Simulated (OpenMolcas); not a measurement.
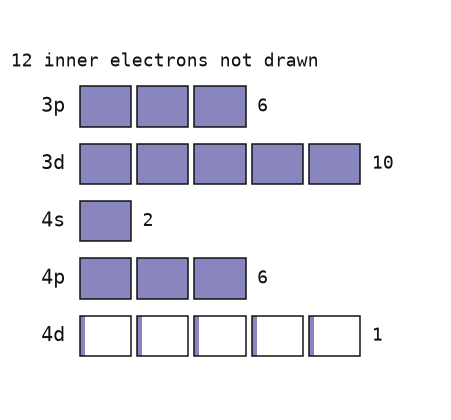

The outer shells of the leading configuration of the lowest level: a box for each of the 2l + 1 orbitals, shaded by the share of the shell that is filled, with the electron count at the right.

# Nb⁴⁺ complex: multiconfigurational calculation

System: Nb⁴⁺ with 6 ligands (F; octahedron, 1.99 Å), embedded in Cs2GeF6 by model potentials and point charges, whose field is part of the energies.
Method: state-averaged CASSCF, active space 1 electron in the shell 4d, basis ANO-RCC-VTZP on the metal and ANO-RCC-VDZP on the ligands, DKH2 scalar Hamiltonian, spin-orbit coupling by RASSI with atomic mean-field integrals (OpenMolcas).

### The input
```
&GATEWAY
Basis set
Nb.ANO-RCC-VTZP.
Nb1 0.0 0.0 0.0 Angstrom
End of basis
Basis set
F.ANO-RCC-VDZP.
L1 1.990000 0.000000 0.000000 Angstrom
L2 0.000000 1.990000 0.000000 Angstrom
L3 0.000000 0.000000 1.990000 Angstrom
End of basis
Basis set
Cs.EMB-AIMP.Seijo.0s.0s.ECP.Cs2GeF6.
PseudoCharge
* 16 symmetry-unique lattice sites within 7.6 angstrom
End of basis
Basis set
F.EMB-AIMP.Seijo.0s.0s.ECP.Cs2GeF6.
PseudoCharge
* 27 symmetry-unique lattice sites within 7.6 angstrom
End of basis
Basis set
Ge.EMB-AIMP.Seijo.0s.0s.ECP.Cs2GeF6.
PseudoCharge
* 6 symmetry-unique lattice sites within 7.6 angstrom
End of basis
Symmetry
XYZ
AngMom=0.0 0.0 0.0
AMFI
RICD
XField
1358 Angstrom 0
* Evjen-weighted lattice charges
&SEWARD
&RASSCF
FileOrb=start.orb
Symmetry=1
Spin=2
nActEl=1 0 0
Inactive=24 24
Ras2=5 0
CIRoot=5 5 1
SDav=5
CIMx=300
Iter=150 100
PrWF=0.3
OrbListing=Nothing
MaxOrb=0
LevShft=1.0
>>> COPY $Project.JobIph JOB001
&RASSI
NrOfJobIphs=1 5
1 2 3 4 5
IphNames
JOB001
EJob
SpinOrbit
DIPRint=1.0
SOCoupling=1000.0
Subsets=2
Property=9
'ANGMOM' 1 'ANGMOM' 2 'ANGMOM' 3 'MLTPL  1' 1 'MLTPL  1' 2 'MLTPL  1' 3
'AMFI' 1 'AMFI' 2 'AMFI' 3
SOProperty=3
'ANGMOM' 1 'ANGMOM' 2 'ANGMOM' 3
```

The file start.orb holds starting orbitals from an earlier step. A driver script formed the levels outside the program, from RASSI's spin-orbit matrix and the active-space energies, averaged over the components of each term or state.

Command:
```bash
OMP_NUM_THREADS=1 MOLCAS_MEM=2457 MOLCAS_PROJECT=a pymolcas a.inp > a.log  # once for each step of the input, in one work folder
```

### Output (extracts)
```
--- SEWARD ---
Basis set label: NB.ANO-RCC...7S6P4D2F1G.

      Electronic valence basis set:
      ------------------
      Associated Effective Charge  41.000000 au
      Associated Actual Charge     41.000000 au
      Nuclear Model: Point charge

      Shell  nPrim  nBasis  Cartesian Spherical Contaminant
         s      21       7        X
         p      18       6        X
         d      13       4                 X
         f       6       2                 X
         g       4       1                 X
                  Relativistic Douglas-Kroll-Hess integrals:
                    - DKH order of Hamiltonian: 2
                    - DKH order of Properties : 0
                  Atomic mean-field integrals
--- RASSCF ---
Wave function specifications:
      -----------------------------

      Number of closed shell electrons          96
      Number of electrons in active shells       1
      Max number of holes in RAS1 space          0
      Max nr of electrons in RAS3 space          0
      Number of inactive orbitals               48
      Number of active orbitals                  5
      Number of secondary orbitals              99
      Spin quantum number                      0.5
      State symmetry                             1
Orbital specifications:
      -----------------------

      Symmetry species                           1   2
                                                ag  au
      Frozen orbitals                            0   0
      Inactive orbitals                         24  24
      Active orbitals                            5   0
      RAS1 orbitals                              0   0
      RAS2 orbitals                              5   0
      RAS3 orbitals                              0   0
      Secondary orbitals                        49  50
      Deleted orbitals                           0   0
      Number of basis functions                 78  74
      Number of CSFs                             5
      Number of root(s) required                 5
      Iter CI   SX   CI       RASSCF       Energy    max ROT     max BLB   max BLB  Level Ln srch  Step   QN
          iter iter root      energy       change     param      element    value   shift minimum  type update
 Nr of preliminary CI iterations:   1
      Total energies have been shifted. Add                -4000.00 au
        1   1   11    0  -413.77043993    0.00E+00  -1.27E-01*  24  27 1  3.44E-01*  0.78   0.00    SX    NO
        2   1   11    0  -414.80883415   -1.04E+00* -8.12E-02   24  27 1  2.10E-01*  0.60   0.00    SX    NO
        3   1   10    0  -414.97809708   -1.69E-01* -2.86E-02   24  27 1  8.00E-02*  0.70   0.00    SX    NO
        4   1   10    0  -415.00391849   -2.58E-02* -1.44E-02   24  27 1  4.09E-02*  0.72   0.00    SX    NO
        5   1   10    0  -415.00995579   -6.04E-03* -1.32E-02   24  27 1  1.95E-02*  0.73   1.99    LS   YES
        6   1    9    0  -415.01195987   -2.00E-03*  5.34E-03   12  42 2  4.93E-03*  0.73   1.08    QN   YES
        7   1    9    0  -415.01218482   -2.25E-04* -2.51E-03   11  52 1 -1.71E-03*  0.73   1.26    QN   YES
        8   1    8    0  -415.01222024   -3.54E-05* -6.46E-04   24  27 1 -4.47E-04*  0.73   1.16    QN   YES
        9   1    7    0  -415.01222288   -2.64E-06* -3.18E-04   24  27 1 -2.49E-04*  0.73   1.42    QN   YES
       10   1    7    0  -415.01222358   -6.94E-07* -8.98E-05   24  27 1 -1.10E-04*  0.73   1.34    QN   YES
       11   1    6    0  -415.01222372   -1.41E-07* -3.76E-05    9  44 2  3.96E-05   0.73   1.33    QN   YES
       12   1    5    0  -415.01222374   -2.42E-08*  2.73E-05   24  44 2  1.89E-05   0.73   1.26    QN   YES
       13   1    5    0  -415.01222375   -3.06E-09   1.31E-05   24  48 1  5.66E-06   0.73   1.27    QN   YES
      Convergence after 13 iterations
       14   1    5    0  -415.01222375   -3.96E-10   1.31E-05   24  48 1  2.19E-06   0.73   1.27    QN   YES
      Natural orbitals and occupation numbers for root  1
      sym 1:  -0.000000  -0.000000   0.000000   1.000000  -0.000000
      Natural orbitals and occupation numbers for root  2
      sym 1:   0.000000   1.000000   0.000000   0.000000  -0.000000
      Natural orbitals and occupation numbers for root  3
      sym 1:   1.000000   0.000000   0.000000  -0.000000   0.000000
::    RASSCF root number  1 Total energy:  -4415.07126264
::    RASSCF root number  2 Total energy:  -4415.07126264
::    RASSCF root number  3 Total energy:  -4415.07126264
::    RASSCF root number  4 Total energy:  -4414.92366540
::    RASSCF root number  5 Total energy:  -4414.92366540
--- RASSI ---
SPIN-FREE ENERGIES:
  (Shifted by EMIN (a.u.) =      -4415.0712626432)

 SF State       Relative EMIN(au)   Rel lowest level(eV)    D:o, cm**(-1)

     1             0.0000000000        0.0000000000              0.0000
     2             0.0000000000        0.0000000000              0.0000
     3             0.0000000000        0.0000000000              0.0000
     4             0.1475972399        4.0163255040          32393.8498
     5             0.1475972399        4.0163255040          32393.8498
     Dipole printing threshold changed to   1.00000000E+00
Eigenvalues of complex Hamiltonian:
   -----------------------------------
  (Shifted by EMIN (a.u.) =      -4415.0712626432)

 SO State       Relative EMIN(au)   Rel lowest level(eV)    D:o, cm**(-1)

     1            -0.0015273721        0.0000000000              0.0000
     2            -0.0015273721        0.0000000000              0.0000
     3            -0.0015273721        0.0000000000              0.0000
     4            -0.0015273721        0.0000000000              0.0000
     5             0.0028804553        0.1199430941            967.4063
     6             0.0028804553        0.1199430941            967.4063
     7             0.1476843844        4.0602587382          32748.1953
     8             0.1476843844        4.0602587382          32748.1953
     9             0.1476843844        4.0602587382          32748.1953
    10             0.1476843844        4.0602587382          32748.1953
Weights of the five most important spin-orbit-free states for each spin-orbit state.

 SO State  Total energy (au)           Spin-free states, spin, and weights
 -------------------------------------------------------------------------------------------------------
    1        -0.001527       3 0.5  0.6663    1 0.5  0.1666    2 0.5  0.1666    5 0.5  0.0006    4 0.5  0.0000
    2        -0.001527       3 0.5  0.6663    1 0.5  0.1666    2 0.5  0.1666    5 0.5  0.0006    4 0.5  0.0000
    3        -0.001527       2 0.5  0.4997    1 0.5  0.4997    4 0.5  0.0006    5 0.5  0.0000    3 0.5  0.0000
    4        -0.001527       2 0.5  0.4997    1 0.5  0.4997    4 0.5  0.0006    5 0.5  0.0000    3 0.5  0.0000
    5         0.002880       2 0.5  0.3333    1 0.5  0.3333    3 0.5  0.3333    5 0.5  0.0000    4 0.5  0.0000
    6         0.002880       2 0.5  0.3333    1 0.5  0.3333    3 0.5  0.3333    5 0.5  0.0000    4 0.5  0.0000
    7         0.147684       5 0.5  0.9994    3 0.5  0.0004    1 0.5  0.0001    2 0.5  0.0001    4 0.5  0.0000
    8         0.147684       5 0.5  0.9994    3 0.5  0.0004    1 0.5  0.0001    2 0.5  0.0001    4 0.5  0.0000
    9         0.147684       4 0.5  0.9994    2 0.5  0.0003    1 0.5  0.0003    3 0.5  0.0000    5 0.5  0.0000
   10         0.147684       4 0.5  0.9994    2 0.5  0.0003    1 0.5  0.0003    3 0.5  0.0000    5 0.5  0.0000
 -------------------------------------------------------------------------------------------------------
```

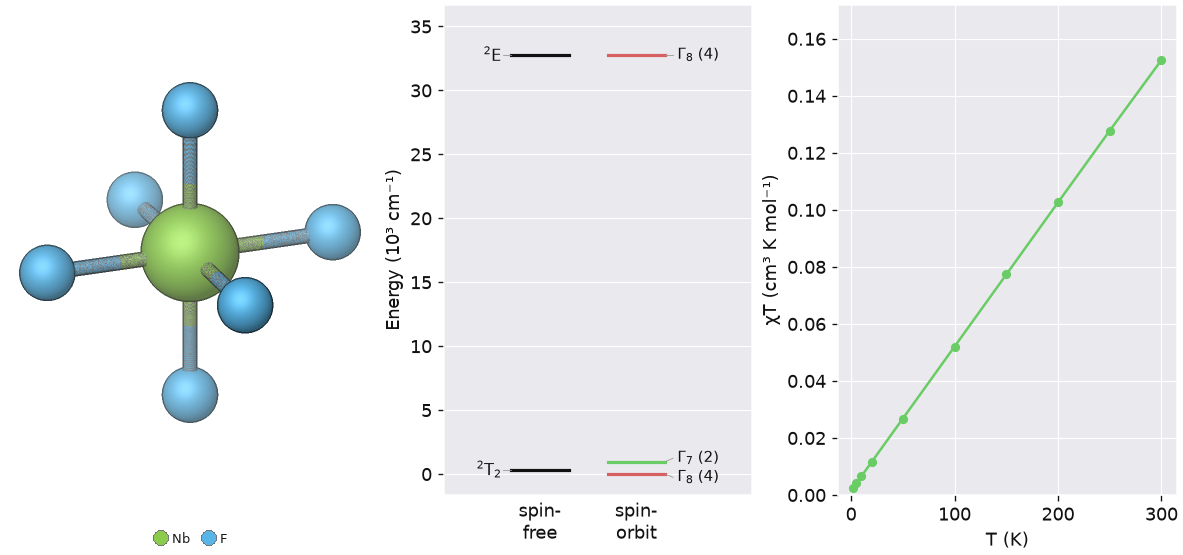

Nb⁴⁺ (4d) as a dopant in Cs₂GeF₆, a cluster with its 6 nearest F⁻ at 1.990 Å (octahedron) embedded in model potentials and point charges; the geometry was set, not optimised, and its levels and susceptibility. Labels give the representation in O, Td, D4 or D3 as the site allows (double group for half-integer spin) where it could be assigned and, in brackets, the degeneracy; spin-free states, where drawn, share the zero of the spin-orbit levels. Powder susceptibility by Van Vleck's formula. The ground level is Γ₈, 4-fold degenerate, 100 % from states of spin multiplicity 2. The next level lies at 967 cm⁻¹ (Γ₇). The lowest spin-free state is ²T₂; of the same spin there follows at 32,400 cm⁻¹ (²E) above it. A ligand-field fit to the spin-free states gives |10Dq| = 32,400 cm⁻¹. χT is close to 0 cm³ K mol⁻¹ at 2 K and 0.153 at 300 K, an effective moment of 1.10 μB. The active orbitals hold 79 to 89 % metal character (Löwdin), and the Mulliken charge of the metal is +2.53.

### Summary

- outcome: converged
- energy of the lowest spin-free term: −4415.07126 hartree
- energy of the lowest spin-orbit level: −4415.07279 hartree
- largest spread among components of a term: 0.0 cm⁻¹
- hardware: 1 thread of Intel Xeon (Sapphire Rapids), 16 GiB of memory available, shared host
- wall time: 9.9 s
- peak memory: 0.41 GiB

### Notes

To bear in mind: covalent bonds, ligand orbitals missing from the active space; the geometry is set by hand, with no relaxation.
